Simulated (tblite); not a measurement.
Geometry relaxation, with input and output: C3H9O2Si

The run: geometry relaxation of C3H9O2Si, multiplicity 2, SMILES [CH2][Si](C)(O)OC. Method and program: GFN2-xTB geometry optimisation, gas phase (tblite 0.8.0).

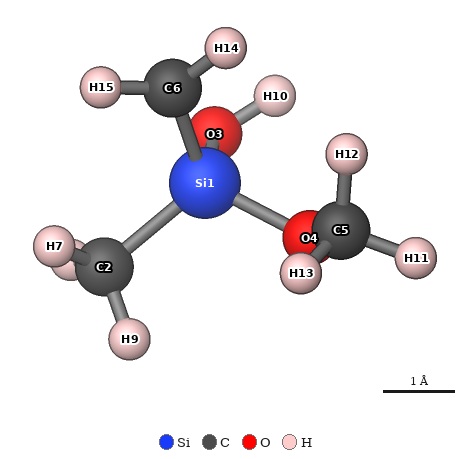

**Figure 1.** The structure as given in the input (ball-and-stick view, seen at a tilt; atoms are numbered from 1 in the order of the input). Bond lengths as drawn: C–H 1.09 to 1.14 Å, C–O 1.39 Å, C–Si 1.80 to 1.86 Å, H–O 1.01 Å and O–Si 1.70 to 1.73 Å.

## Input file
```
{"job": {"kind": "relax", "xc": "GFN2-xTB", "basis": "xTB"}, "charge": 0, "multiplicity": 2}
Si     0.389778    -0.021109     0.481987
C      1.752114    -0.974857    -0.343893
O      0.872471     0.106016     2.140128
O     -1.095911    -0.853931     0.485973
C     -2.009043    -0.396977    -0.460833
C      0.376706     1.653265    -0.180882
H      2.099420    -0.354430    -1.180314
H      2.564335    -1.126572     0.362257
H      1.333809    -1.905456    -0.781549
H      0.085223     0.492369     2.634661
H     -2.983915    -0.910541    -0.214174
H     -2.224581     0.714626    -0.363773
H     -1.766993    -0.655182    -1.505046
H     -0.530883     2.255504    -0.181709
H      1.137015     1.945424    -0.927862
```

The first line tells a small driver script what to run in tblite; the rest is the geometry in Å.

Run on 1 CPU thread, shared host.

Launched with:
```bash
OMP_NUM_THREADS=1 python <driver script> task.json out
```

## Output
```
step      E/eV     max force
  0    -566.89789    3.563
  1    -567.27285    1.101
  2    -567.35202    0.655
  3    -567.38971    0.671
  4    -567.42781    0.462
  5    -567.44681    0.450
  6    -567.47292    0.326
  7    -567.48865    0.289
  8    -567.49954    0.229
  9    -567.50543    0.185
 10    -567.51024    0.190
 11    -567.51572    0.249
 12    -567.52280    0.261
 13    -567.53123    0.276
 14    -567.53999    0.215
 15    -567.54871    0.236
 16    -567.55773    0.258
 17    -567.56469    0.200
 18    -567.56829    0.162
 19    -567.57034    0.099
 20    -567.57212    0.098
 21    -567.57394    0.112
 22    -567.57578    0.124
 23    -567.57752    0.110
 24    -567.57926    0.095
 25    -567.58098    0.093
 26    -567.58242    0.088
 27    -567.58360    0.105
 28    -567.58473    0.113
 29    -567.58609    0.111
 30    -567.58800    0.135
 31    -567.59048    0.119
 32    -567.59297    0.113
 33    -567.59464    0.118
 34    -567.59580    0.170
 35    -567.59686    0.110
 36    -567.59922    0.147
 37    -567.60104    0.194
 38    -567.60394    0.216
 39    -567.60710    0.208
 40    -567.61129    0.186
 41    -567.61512    0.080
 42    -567.61579    0.278
 43    -567.61675    0.257
 44    -567.61789    0.073
 45    -567.61838    0.053
 46    -567.61971    0.128
 47    -567.62037    0.077
 48    -567.62084    0.050
 49    -567.62115    0.059
 50    -567.62151    0.070
 51    -567.62192    0.080
 52    -567.62236    0.060
 53    -567.62278    0.049
 54    -567.62321    0.056
 55    -567.62374    0.056
 56    -567.62465    0.065
 57    -567.62577    0.083
 58    -567.62683    0.062
 59    -567.62743    0.050
 60    -567.62774    0.044
 61    -567.62800    0.042
 62    -567.62830    0.042
 63    -567.62883    0.065
 64    -567.62913    0.070
 65    -567.62968    0.082
 66    -567.63032    0.065
 67    -567.63115    0.088
 68    -567.63209    0.082
 69    -567.63289    0.091
 70    -567.63407    0.087
 71    -567.63576    0.108
 72    -567.63678    0.283
 73    -567.64028    0.307
 74    -567.64328    0.107
 75    -567.64495    0.159
 76    -567.64697    0.151
 77    -567.64896    0.127
 78    -567.64968    0.269
 79    -567.65106    0.170
 80    -567.65184    0.090
 81    -567.65338    0.107
 82    -567.65544    0.116
 83    -567.65690    0.155
 84    -567.65762    0.110
 85    -567.65834    0.085
 86    -567.65889    0.086
 87    -567.65997    0.060
 88    -567.66110    0.053
 89    -567.66210    0.068
 90    -567.66271    0.066
 91    -567.66328    0.074
 92    -567.66383    0.074
 93    -567.66415    0.057
 94    -567.66421    0.088
 95    -567.66449    0.043
 96    -567.66463    0.043
 97    -567.66497    0.044
 98    -567.66521    0.048
 99    -567.66543    0.037
100    -567.66561    0.035
101    -567.66584    0.048
102    -567.66602    0.064
103    -567.66627    0.078
104    -567.66657    0.072
105    -567.66699    0.082
106    -567.66750    0.109
107    -567.66818    0.102
108    -567.66896    0.111
109    -567.66972    0.081
110    -567.67006    0.107
111    -567.67038    0.041
112    -567.67063    0.064
113    -567.67099    0.059
114    -567.67127    0.043
115    -567.67150    0.031
116    -567.67169    0.030
117    -567.67186    0.029
118    -567.67205    0.046
119    -567.67219    0.033
120    -567.67225    0.019
121    -567.67229    0.017
122    -567.67234    0.017
123    -567.67237    0.021
124    -567.67241    0.014
125    -567.67245    0.024
126    -567.67248    0.023
127    -567.67253    0.024
128    -567.67259    0.018
129    -567.67265    0.019
130    -567.67272    0.025
131    -567.67280    0.027
132    -567.67291    0.037
133    -567.67302    0.026
134    -567.67312    0.072
135    -567.67322    0.032
136    -567.67333    0.027
137    -567.67350    0.026
138    -567.67362    0.028
139    -567.67381    0.042
140    -567.67394    0.032
141    -567.67402    0.017
142    -567.67405    0.027
143    -567.67408    0.020
144    -567.67411    0.013
145    -567.67416    0.017
146    -567.67418    0.014
147    -567.67423    0.017
148    -567.67427    0.022
149    -567.67432    0.020
150    -567.67437    0.021
151    -567.67444    0.026
152    -567.67452    0.031
153    -567.67461    0.032
154    -567.67471    0.026
155    -567.67484    0.032
156    -567.67497    0.039
157    -567.67514    0.036
158    -567.67528    0.033
159    -567.67542    0.023
160    -567.67548    0.021
161    -567.67561    0.019
162    -567.67566    0.016
163    -567.67570    0.015
164    -567.67571    0.010
165    -567.67572    0.009
166    -567.67573    0.007
```

## Trajectory as extended XYZ (Å, eV, eV/Å), 7 of the 29 frames kept, from step=0 to step=166
```
15
Properties=species:S:1:pos:R:3:forces:R:3 step=0 energy=-566.89789
Si    0.3898   -0.0211    0.4820   -0.1970  -1.5910   3.1830
C     1.7521   -0.9749   -0.3439   -0.0580  -0.3530  -0.9830
O     0.8725    0.1060    2.1401   -2.4860   0.5440  -0.8700
O    -1.0959   -0.8539    0.4860    1.2880   1.3730  -0.4710
C    -2.0090   -0.3970   -0.4608   -2.0580   0.0540   0.3270
C     0.3767    1.6533   -0.1809   -0.1240   1.6080  -1.4640
H     2.0994   -0.3544   -1.1803    0.2410  -0.4500   0.2350
H     2.5643   -1.1266    0.3623   -0.1630  -0.3050  -0.3730
H     1.3338   -1.9055   -0.7815    0.7360   0.4190   0.4730
H     0.0852    0.4924    2.6347    1.7010  -0.8000  -0.5720
H    -2.9839   -0.9105   -0.2142    0.7340   0.3800  -0.2960
H    -2.2246    0.7146   -0.3638    0.3970  -1.1550  -0.2610
H    -1.7670   -0.6552   -1.5050    0.1930   0.2110   0.4300
H    -0.5309    2.2555   -0.1817    0.4560   0.0310  -0.0480
H     1.1370    1.9454   -0.9279   -0.6600   0.0330   0.6910
15
Properties=species:S:1:pos:R:3:forces:R:3 step=30 energy=-567.58800
Si    0.4161    0.0977    0.4863    0.0530   0.0780   0.0090
C     1.7222   -1.0027   -0.3530   -0.0070   0.0290  -0.0170
O     0.8618    0.0360    2.0565   -0.0600   0.0400  -0.0490
O    -1.1158   -0.4870    0.5180    0.0380  -0.0320   0.1260
C    -2.0989   -0.4297   -0.4663    0.0340  -0.0150   0.0130
C     0.3851    1.8108   -0.2654    0.0180  -0.0070   0.0120
H     2.1838   -0.5371   -1.2174   -0.0390   0.0460  -0.0060
H     2.5079   -1.1905    0.3722   -0.0050  -0.0690  -0.0680
H     1.3226   -1.9596   -0.6779   -0.0130   0.0300   0.0660
H     0.2223    0.2146    2.7422    0.0010   0.0030  -0.0220
H    -2.9275   -1.0642   -0.1520   -0.0220  -0.0220   0.0040
H    -2.4562    0.5946   -0.5842   -0.0400   0.0470  -0.0400
H    -1.7192   -0.7795   -1.4259    0.0050  -0.0400  -0.0870
H    -0.4898    2.4407   -0.2125    0.0510  -0.0500  -0.0090
H     1.1852    2.2240   -0.8556   -0.0160  -0.0360   0.0650
15
Properties=species:S:1:pos:R:3:forces:R:3 step=54 energy=-567.62321
Si    0.4091    0.2269    0.5301    0.0100  -0.0170   0.0380
C     1.5455   -0.9760   -0.4178    0.0010   0.0120  -0.0180
O     0.8423    0.2124    2.1030    0.0300  -0.0170   0.0300
O    -1.1369   -0.3178    0.6037    0.0020   0.0040   0.0210
C    -2.0116   -0.5503   -0.4557    0.0090  -0.0100  -0.0060
C     0.5121    1.9351   -0.2076   -0.0120  -0.0390   0.0050
H     1.8942   -0.5514   -1.3533    0.0140  -0.0130  -0.0380
H     2.4207   -1.2244    0.1729   -0.0050   0.0270   0.0130
H     1.0338   -1.9066   -0.6498   -0.0030   0.0090   0.0060
H     0.1661    0.0536    2.7572    0.0040   0.0120   0.0030
H    -2.8049   -1.2119   -0.1034   -0.0220   0.0480   0.0210
H    -2.4461    0.3920   -0.7986   -0.0270  -0.0270  -0.0270
H    -1.5028   -1.0298   -1.2940    0.0130   0.0110  -0.0410
H    -0.3588    2.5402   -0.3890   -0.0130   0.0080  -0.0250
H     1.4369    2.3762   -0.5326   -0.0020  -0.0080   0.0180
15
Properties=species:S:1:pos:R:3:forces:R:3 step=84 energy=-567.65762
Si    0.3733    0.1856    0.5423    0.0020   0.0030   0.0390
C     1.5171   -0.9723   -0.4538   -0.0160   0.0080  -0.0240
O     0.9167    0.0363    2.0671    0.0740  -0.0260  -0.0280
O    -1.1720   -0.3554    0.5883    0.0160  -0.0100   0.0020
C    -2.0288   -0.5569   -0.4933    0.0030   0.0270   0.0230
C     0.4675    1.9254   -0.1014   -0.0500  -0.0350   0.0290
H     1.6732   -0.6217   -1.4684    0.0020  -0.0130  -0.0390
H     2.4866   -1.0436    0.0253   -0.0020  -0.0040  -0.0010
H     1.0917   -1.9700   -0.5045    0.0280  -0.0290  -0.0070
H     0.3804    0.2923    2.8100   -0.0990   0.0310   0.0350
H    -2.9271   -1.0492   -0.1196    0.0010  -0.0390  -0.0180
H    -2.3112    0.3960   -0.9462    0.0050   0.0310  -0.0200
H    -1.5586   -1.1800   -1.2589   -0.0360  -0.0050   0.0270
H    -0.2491    2.3527   -0.7806    0.0050  -0.0240  -0.0200
H     1.3397    2.5289    0.0587    0.0660   0.0860   0.0010
15
Properties=species:S:1:pos:R:3:forces:R:3 step=114 energy=-567.67127
Si    0.3852    0.1955    0.5510    0.0110  -0.0080  -0.0170
C     1.4949   -0.9632   -0.4881    0.0160  -0.0090   0.0080
O     0.9096    0.0760    2.0843   -0.0070  -0.0080   0.0420
O    -1.1602   -0.3522    0.6092   -0.0110  -0.0030  -0.0090
C    -2.0212   -0.5554   -0.4685   -0.0130  -0.0090   0.0000
C     0.4932    1.9341   -0.0915    0.0100   0.0340  -0.0080
H     1.4720   -0.7011   -1.5424    0.0040  -0.0290   0.0210
H     2.5255   -0.9083   -0.1540   -0.0230   0.0130  -0.0190
H     1.1694   -1.9957   -0.3887    0.0070   0.0220  -0.0100
H     0.2886    0.1826    2.8004    0.0010  -0.0020  -0.0210
H    -2.9496   -0.9811   -0.0851    0.0040   0.0060   0.0200
H    -2.2431    0.3874   -0.9746    0.0060   0.0020   0.0030
H    -1.5847   -1.2474   -1.1926    0.0030   0.0050  -0.0150
H     0.0350    2.2488   -1.0136   -0.0040  -0.0080   0.0100
H     1.1849    2.6484    0.3190   -0.0060  -0.0080  -0.0040
15
Properties=species:S:1:pos:R:3:forces:R:3 step=138 energy=-567.67362
Si    0.3926    0.1886    0.5447   -0.0020  -0.0050  -0.0060
C     1.5261   -0.9621   -0.4768    0.0220  -0.0140  -0.0020
O     0.8866    0.0769    2.0898    0.0100  -0.0090   0.0160
O    -1.1462   -0.3756    0.5924   -0.0260  -0.0020  -0.0010
C    -2.0370   -0.5351   -0.4671   -0.0170  -0.0060  -0.0150
C     0.4940    1.9259   -0.1017    0.0080   0.0080  -0.0030
H     1.4543   -0.7629   -1.5422   -0.0100  -0.0030   0.0100
H     2.5630   -0.8337   -0.1866   -0.0080   0.0030  -0.0040
H     1.2612   -2.0028   -0.3111    0.0060   0.0040   0.0000
H     0.2359    0.1215    2.7857    0.0030   0.0040  -0.0060
H    -2.9592   -0.9614   -0.0685    0.0090   0.0130  -0.0060
H    -2.2597    0.4247   -0.9397   -0.0060   0.0140   0.0170
H    -1.6321   -1.2078   -1.2271    0.0220  -0.0150   0.0070
H     0.0290    2.2299   -1.0236   -0.0020   0.0120   0.0000
H     1.1909    2.6419    0.2967   -0.0090  -0.0050  -0.0050
15
Properties=species:S:1:pos:R:3:forces:R:3 step=166 energy=-567.67573
Si    0.3866    0.1740    0.5507    0.0030  -0.0020  -0.0010
C     1.5276   -0.9743   -0.4652   -0.0070   0.0010   0.0020
O     0.8763    0.0420    2.0958   -0.0010  -0.0030   0.0000
O    -1.1580   -0.3765    0.5804    0.0030  -0.0010  -0.0010
C    -2.0343   -0.5186   -0.4942    0.0030   0.0010   0.0000
C     0.4960    1.9168   -0.0828   -0.0020  -0.0010  -0.0060
H     1.3374   -0.8867   -1.5309    0.0010   0.0010  -0.0030
H     2.5705   -0.7326   -0.2947    0.0000   0.0020   0.0010
H     1.3764   -2.0118   -0.1810   -0.0020   0.0050   0.0040
H     0.2362    0.1544    2.7938    0.0020   0.0000   0.0000
H    -2.9553   -0.9670   -0.1189   -0.0010   0.0000   0.0000
H    -2.2647    0.4526   -0.9395    0.0010  -0.0020   0.0000
H    -1.6092   -1.1654   -1.2656   -0.0020   0.0020   0.0000
H    -0.0170    2.2513   -0.9681   -0.0010  -0.0050   0.0020
H     1.2310    2.6099    0.2852    0.0040   0.0040   0.0030
```

## Results in brief

```csv
quantity,value
outcome,converged
total energy,−567.6757 eV
wall time,2.6 s
peak memory,0.17 GiB
```

Hardware used: one thread of Arm Neoverse V2. The machine was shared with other jobs.
